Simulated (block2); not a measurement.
**DMRG/STO-3G run of SiSe (SMILES [Si][Se])**

Aim: the vertical ionisation energy of SiSe at DMRG/STO-3G, from 2 runs. 

The calculation is run with block2 0.5.4.

3 further runs of the same task are left out: 3 set aside as unsound or not needed.

### Step 1. The system as given

SiSe: 2 atoms, total charge 0, spin state singlet. SMILES: `[Si][Se]`. The shape comes from GFN2-xTB, which is rough for such elements, and wasn't checked as a minimum.

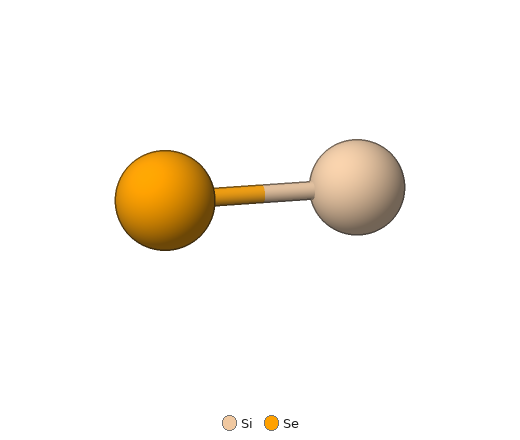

The structure, seen from a chosen angle (silicon light orange, selenium orange).

### Step 2. The energy at DMRG/STO-3G

The input, block2_dmrg.py:

```python
import numpy as np
from pyscf import cc, dft, gto, mcscf, mp, scf
from pyblock2._pyscf.ao2mo import integrals as itg
from pyblock2.driver.core import DMRGDriver, SymmetryTypes

geom = [
    ("Si", (0.000000, 0.000000, 0.000000)),
    ("Se", (0.000000, 0.000000, 2.124530)),
]
mol = gto.M(
    atom=geom,
    basis="sto-3g",
    verbose=4,
    max_memory=2000,
)
print("nao: %d" % (mol.nao))
mf = scf.RHF(mol)
mf.conv_tol = 1e-10
mf.max_cycle = 200
mf.kernel()
if not mf.converged:
    mf = mf.newton().run(mf.mo_coeff, mf.mo_occ)
print("SCF energy: %.10f" % (mf.e_tot))
# single-reference ladder for comparison
ref = mf
pt = mp.MP2(ref, frozen=14).run()
mycc = cc.CCSD(ref, frozen=14)
mycc.max_cycle = 150
mycc.kernel()
print(f"MP2 total energy: {pt.e_tot:.10f}")
if mycc.converged:
    print(f"E(CCSD): {mycc.e_tot:.10f}")
    print("E(CCSD(T)): %.10f" % (mycc.e_tot + mycc.ccsd_t()))
    print(f"T1 diagnostic: {mycc.get_t1_diagnostic():.4f}")
# a few density functionals on the same geometry and basis
ks = dft.RKS(mol, xc="camb3lyp").set(conv_tol=1e-9, verbose=3).run()
if ks.converged:
    print(f"E(CAM-B3LYP): {ks.e_tot:.8f}")
ks = dft.RKS(mol, xc="blyp").set(conv_tol=1e-9, verbose=3).run()
if ks.converged:
    print("E(BLYP): %.8f" % (ks.e_tot))
ks = dft.RKS(mol, xc="wb97x").set(conv_tol=1e-9, verbose=3).run()
if ks.converged:
    print("E(wB97X): %.8f" % (ks.e_tot))
# CCSD natural orbitals
occ_no, mo = mcscf.addons.make_natural_orbitals(cc.CCSD(mf, frozen=14).run())
mf.mo_coeff = mo
ncas, n_elec, spin, ecore, h1e, g2e, orb_sym = itg.get_rhf_integrals(mf, ncore=14, ncas=13, pg_symm=False, g2e_symm=1)
drv = DMRGDriver(scratch="./tmp", symm_type=SymmetryTypes.SU2, stack_mem=1500 << 20, n_threads=1)
# orbital ordering
idx = drv.orbital_reordering(h1e, g2e, method="fiedler")
print("orbital order:", idx.tolist())
h1e = h1e[np.ix_(idx, idx)]
g2e = g2e[np.ix_(idx, idx, idx, idx)]
orb_sym = np.array(orb_sym)[idx]
drv.initialize_system(n_sites=ncas, n_elec=n_elec, spin=spin, orb_sym=orb_sym)
mpo = drv.get_qc_mpo(h1e=h1e, g2e=g2e, ecore=ecore, iprint=0)
occs = np.array([1.8] * 10 + [0.2] * 3)[idx]
mps = drv.get_random_mps(tag="GS", bond_dim=75, nroots=1, occs=occs)
bond_dims = [75] * 2 + [100] * 2
noises = [0.0001] * 2 + [1e-05] * 2 + [0]
thrds = [1e-07] * 4
e = drv.dmrg(mpo, mps, n_sweeps=10, tol=1e-06, bond_dims=bond_dims, noises=noises, thrds=thrds, iprint=1)
ms, dws, es = drv.get_dmrg_results()
print("DW: %.3e" % (dws[-1]))
print("E(final): %.10f" % (e))
dm1 = drv.get_1pdm(mps)
print("natural occupations:", np.round(np.linalg.eigvalsh(dm1)[::-1], 5).tolist())
c_act = mf.mo_coeff[:, 14:27][:, idx]
dm_ao = c_act @ dm1 @ c_act.T + 2 * mf.mo_coeff[:, :14] @ mf.mo_coeff[:, :14].T
print("dipole / D:", np.round(scf.hf.dip_moment(mol, dm_ao, verbose=0), 4).tolist())
print(f"max block entropy: {max(drv.get_bipartite_entanglement(mps)):.4f}")
csf, coef = drv.get_csf_coefficients(mps, cutoff=0.1, iprint=1)
print("leading coefficient squared: %.4f" % (np.max(np.abs(coef)) ** 2))
# FCI check
ci = mcscf.CASCI(mf, 13, (10, 10))
ci.fix_spin_(ss=0)
ci.fcisolver.conv_tol = 1e-10
ci.fcisolver.max_cycle = 200
ci.kernel()
print(f"FCI energy: {ci.e_tot:.10f}")
```

Launch:

```bash
$ python block2_dmrg.py
```

What it wrote:

```text
[INPUT] verbose = 4
[INPUT] num. atoms = 2
[INPUT] num. electrons = 48
[INPUT] charge = 0
[INPUT] spin (= nelec alpha-beta = 2S) = 0
[INPUT] symmetry False subgroup None
[INPUT] Mole.unit = angstrom
[INPUT] Symbol           X                Y                Z      unit          X                Y                Z       unit  Magmom
[INPUT]  1 Si     0.000000000000   0.000000000000   0.000000000000 AA    0.000000000000   0.000000000000   0.000000000000 Bohr   0.0
[INPUT]  2 Se     0.000000000000   0.000000000000   2.124530000000 AA    0.000000000000   0.000000000000   4.014779843422 Bohr   0.0

nuclear repulsion = 118.561918352727
number of shells = 13
number of NR pGTOs = 81
number of NR cGTOs = 27
basis = sto-3g
ecp = {}
CPU time:         1.05
nao: 27

[... 39 lines left out ...]
converged SCF energy = -2659.14132230599
[... 23 lines left out ...]
Init t2, MP2 energy = -2659.22055246173  E_corr(MP2) -0.0792301557346333
[... 13 lines left out ...]
MP2 total energy: -2659.2205524636
[... 24 lines left out ...]
converged SCF energy = -2660.8548902599
[... 25 lines left out ...]
Init t2, MP2 energy = -2659.22055246173  E_corr(MP2) -0.0792301557346333
[... 40 lines left out ...]
E(final): -2659.2355120311
[... 6 lines left out ...]
Sum of weights of included CSF =    0.943144770932538
[... 1 line left out ...]
CSF          0 2002022222222  =   -0.943580566480380
CSF          1 2202002222222  =    0.119962648190923
CSF          2 2022020222222  =    0.119960314326155
CSF          3 2+-20+-222222  =    0.110830118203217
CSF          4 2++20--222222  =    0.108331234729205
leading coefficient squared: 0.8903

******** <class 'pyscf.mcscf.casci.CASCI'> ********
CAS (10e+10e, 13o), ncore = 14, nvir = 0
natorb = False
canonicalization = True
sorting_mo_energy = False
max_memory 2000 MB (current use 304 MB)
******** <class 'pyscf.fci.addons.SpinPenaltyFCISolver'> ********
max. cycles = 200
conv_tol = 1e-10
davidson only = True
linear dependence = 1e-12
level shift = 0.001
max iter space = 12
max_memory 2000 MB
nroots = 1
pspace_size = 400
spin = None
Density matrix diagonal elements [1.99999839 1.99999839 1.99999548 1.99999548 1.99999314 1.99840687
 1.97364414 1.95229251 1.91998569 1.91998569 0.0989182  0.0989182
 0.03786784]
CASCI converged
CASCI E = -2659.23551206376  E(CI) = -147.977731283037  S^2 = 0.0000000
FCI energy: -2659.2355120638
```

It took 29 s on 1 thread of Intel Xeon at 2.50GHz (Skylake/Cascade Lake), shared host; peak memory 0.32 GiB.

### Step 3. The doublet cation: a single-point energy at DMRG/STO-3G

The input, job.py:

```python
import numpy as np
from pyscf import cc, dft, gto, mcscf, mp, scf
from pyblock2._pyscf.ao2mo import integrals as itg
from pyblock2.driver.core import DMRGDriver, SymmetryTypes

geom = """
Si     0.000000     0.000000     0.000000
Se     0.000000     0.000000     2.124530
"""
mol = gto.M(
    atom=geom,
    basis="sto-3g",
    charge=1,
    spin=1,
    verbose=3,
)
print("basis functions                = %d" % (mol.nao))
mf = scf.ROHF(mol)
mf.conv_tol = 1e-10
mf.max_cycle = 200
mf.kernel()
if not mf.converged:
    mf = mf.newton().run(mf.mo_coeff, mf.mo_occ)
print(f"E(HF)                          = {mf.e_tot:.10f}")
ref = scf.UHF(mol).run(mf.make_rdm1(), conv_tol=1e-10)
pt = mp.MP2(ref, frozen=14).run()
mycc = cc.CCSD(ref, frozen=14)
mycc.max_cycle = 150
mycc.kernel()
print("MP2 total energy               = %.10f" % (pt.e_tot))
if mycc.converged:
    print(f"E(CCSD)                        = {mycc.e_tot:.10f}")
    print(f"E(CCSD(T))                     = {mycc.e_tot + mycc.ccsd_t():.10f}")
ks = dft.UKS(mol, xc="camb3lyp").set(conv_tol=1e-9, verbose=3).run(mf.make_rdm1())
if ks.converged:
    print("E(CAM-B3LYP)                   = %.8f" % (ks.e_tot))
ks = dft.UKS(mol, xc="blyp").set(conv_tol=1e-9, verbose=3).run(mf.make_rdm1())
if ks.converged:
    print("E(BLYP)                        = %.8f" % (ks.e_tot))
ks = dft.UKS(mol, xc="wb97x").set(conv_tol=1e-9, verbose=3).run(mf.make_rdm1())
if ks.converged:
    print(f"E(wB97X)                       = {ks.e_tot:.8f}")
occ_no, mo = mcscf.addons.make_natural_orbitals(mp.MP2(mf.to_uhf(), frozen=14).run())
mf.mo_coeff = mo
ncas, n_elec, spin, ecore, h1e, g2e, orb_sym = itg.get_rhf_integrals(mf, ncore=14, ncas=13, pg_symm=False, g2e_symm=1)
drv = DMRGDriver(scratch="./tmp", symm_type=SymmetryTypes.SU2, stack_mem=1500 << 20, n_threads=1)
idx = drv.orbital_reordering(h1e, g2e, method="fiedler")
print("orbital order:", idx.tolist())
h1e = h1e[np.ix_(idx, idx)]
g2e = g2e[np.ix_(idx, idx, idx, idx)]
orb_sym = np.array(orb_sym)[idx]
drv.initialize_system(n_sites=ncas, n_elec=n_elec, spin=spin, orb_sym=orb_sym)
mpo = drv.get_qc_mpo(h1e=h1e, g2e=g2e, ecore=ecore, iprint=1)
occs = np.array([1.8] * 9 + [1.0] * 1 + [0.2] * 3)[idx]
mps = drv.get_random_mps(tag="GS", bond_dim=50, nroots=1, occs=occs)
bond_dims = [50] * 2 + [100] * 2
noises = [0.0001] * 2 + [1e-05] * 2 + [0]
thrds = [1e-09] * 4
e = drv.dmrg(mpo, mps, n_sweeps=10, tol=1e-07, bond_dims=bond_dims, noises=noises, thrds=thrds, iprint=1)
ms, dws, es = drv.get_dmrg_results()
print("max discarded weight           = %.3e" % (dws[-1]))
print("final energy                   = %.10f" % (e))
ci = mcscf.CASCI(mf, 13, (10, 9))
ci.fix_spin_(ss=0.75)
ci.fcisolver.conv_tol = 1e-10
ci.fcisolver.max_cycle = 200
ci.kernel()
print("FCI energy                     = %.10f" % (ci.e_tot))
```

Launch:

```bash
$ python job.py
```

What it wrote:

```text
basis functions                = 27
converged SCF energy = -2658.89513026657
E(HF)                          = -2658.8951302666
converged SCF energy = -2658.9020384915  <S^2> = 0.78866307  2S+1 = 2.0382964
E(UMP2) = -2658.97781622916  E_corr = -0.0757777376527052
E(SCS-UMP2) = -2658.97692702171  E_corr = -0.0748885302074168
E(UCCSD) = -2658.9935673457  E_corr = -0.09152885419562362
MP2 total energy               = -2658.9778162292
E(CCSD)                        = -2658.9935673457
UCCSD(T) correction = -0.010538740164805
E(CCSD(T))                     = -2659.0041060859
converged SCF energy = -2660.74815761788  <S^2> = 0.7592551  2S+1 = 2.0092338
E(CAM-B3LYP)                   = -2660.74815762

WARN: HOMO -0.40612843372773 >= LUMO -0.406128433727728

WARN: HOMO -0.414853221773197 >= LUMO -0.414143109668173

WARN: HOMO -0.419698604016973 >= LUMO -0.418897205698087

[... 2 lines left out ...]
WARN: HOMO -0.416737468540369 >= LUMO -0.416263508093864
[... 3 lines left out ...]
WARN: HOMO -0.420117429348642 >= LUMO -0.419297902716059
[... 3 lines left out ...]
WARN: HOMO -0.419942168043981 >= LUMO -0.419152893381349
[... 3 lines left out ...]
WARN: HOMO -0.419645737114794 >= LUMO -0.418903017610687
[... 3 lines left out ...]
WARN: HOMO -0.419861353014314 >= LUMO -0.419086167731436
[... 3 lines left out ...]
converged SCF energy = -2660.75387785699  <S^2> = 0.76387095  2S+1 = 2.0138232
[... 4 lines left out ...]
integral symmetrize error =  0.0
integral cutoff error =  0.0
[... 19 lines left out ...]
Rank =     0 Ttotal =      0.143 MPO method = FastBipartite bond dimension =     184 NNZ =        15354 SIZE =       134332 SPT = 0.8857

Sweep =    0 | Direction =  forward | Bond dimension =   50 | Noise =  1.00e-04 | Dav threshold =  1.00e-09
Time elapsed =      1.466 | E =   -2658.9924096369 | DW = 2.23995e-06

Sweep =    1 | Direction = backward | Bond dimension =   50 | Noise =  1.00e-04 | Dav threshold =  1.00e-09
Time elapsed =      3.417 | E =   -2659.0043480794 | DE = -1.19e-02 | DW = 2.73881e-04

Sweep =    2 | Direction =  forward | Bond dimension =  100 | Noise =  1.00e-05 | Dav threshold =  1.00e-09
Time elapsed =      6.447 | E =   -2659.0053900407 | DE = -1.04e-03 | DW = 8.08568e-07

Sweep =    3 | Direction = backward | Bond dimension =  100 | Noise =  1.00e-05 | Dav threshold =  1.00e-09
Time elapsed =     10.125 | E =   -2659.0054892565 | DE = -9.92e-05 | DW = 1.43754e-06

Sweep =    4 | Direction =  forward | Bond dimension =  100 | Noise =  0.00e+00 | Dav threshold =  1.00e-08
Time elapsed =     13.339 | E =   -2659.0054892554 | DE = 1.11e-09 | DW = 1.14765e-06

max discarded weight           = 1.148e-06
final energy                   = -2659.0054892554
CASCI E = -2659.00331001785  E(CI) = -147.728493587424  S^2 = 0.7500000
FCI energy                     = -2659.0033100179
```

Run time: 51 s. Hardware: 1 thread of Intel Xeon at 2.50GHz (Skylake/Cascade Lake), shared host; peak memory 0.33 GiB.

### Step 4. Summary of results

At DMRG/STO-3G, 14 core orbitals frozen:

```
                                                                   quantity           value
                                           run 1, DMRG/STO-3G: total energy  -2659.23551 Eh
run 1, DMRG/STO-3G: dipole moment (of the density that the program reports)          2.39 D
                         run 1, DMRG/STO-3G: T1 diagnostic of the CCSD step           0.030
                                               doublet cation: total energy  -2659.00549 Eh
                         vertical ionisation energy (to the doublet cation)        6.259 eV
```

In words: The vertical ionisation energy comes to 6.26 eV (604 kJ/mol). In a minimal basis such a difference can be off by several eV, whatever the method. The T1 diagnostic (run 1, DMRG/STO-3G) of 0.030 is above the customary mark for such species, so a single reference may not serve.
